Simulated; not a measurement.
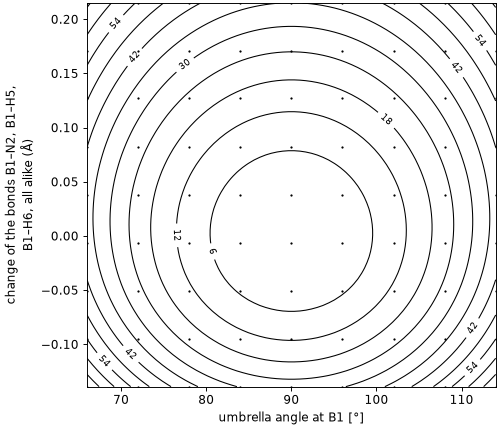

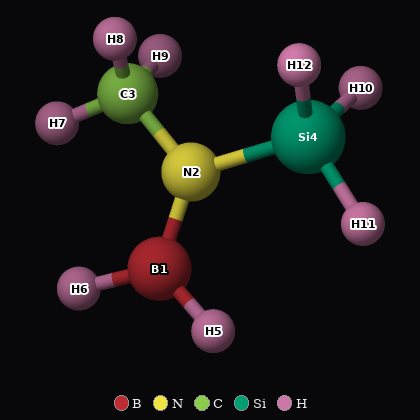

Energy landscape of CH₈BNSi, SMILES BN(C)[SiH3]. First axis: umbrella angle at B1 (between each of its bonds and their common axis; 90 is planar). Second axis: change of the bonds B1–N2, B1–H5, B1–H6, all alike. Nothing is relaxed (all other coordinates rigid). The scan uses a 9 × 9 grid. Points are written as (first, second). Energies are in kcal/mol, from the relaxed molecule at the same level. Level of theory: RKS BHLYP-D4/def2-SVP.

The picture shows contour lines labelled in kcal/mol, dots at the grid points. Between grid points the surface is interpolated. The second picture is the structure at the lowest point.

**Where are the wells?**

The lowest grid point is at (90°, −0.006 Å), 0.040 kcal/mol from the relaxed molecule at the same level. It is the only kind of minimum in the scanned range. The highest grid point, (114°, −0.139 Å), lies 71.1 kcal/mol above the lowest. Round the minimum the two coordinates are nearly uncoupled.

The values on the grid:

```csv
"second ↓, first →",66,72,78,84,90,96,102,108,114
0.215,67.0,53.3,43.6,37.8,35.9,37.8,43.6,53.3,67.0
0.171,56.8,42.4,32.3,26.3,24.2,26.3,32.3,42.4,56.8
0.127,48.4,33.4,22.8,16.5,14.4,16.5,22.8,33.4,48.4
0.082,42.0,26.3,15.2,8.6,6.5,8.6,15.2,26.3,42.0
0.038,38.6,22.2,10.6,3.8,1.5,3.8,10.6,22.2,38.6
−0.006,38.8,21.6,9.6,2.4,0.0,2.4,9.6,21.6,38.8
−0.051,43.6,25.6,13.1,5.6,3.1,5.6,13.1,25.6,43.6
−0.095,54.0,35.2,22.0,14.2,11.6,14.2,22.0,35.2,54.0
−0.139,71.2,51.5,37.8,29.6,26.9,29.6,37.8,51.5,71.2
```

The whole map (81 points run) took 9.5 min on 1 thread of Arm Neoverse V2, with other jobs on the host.
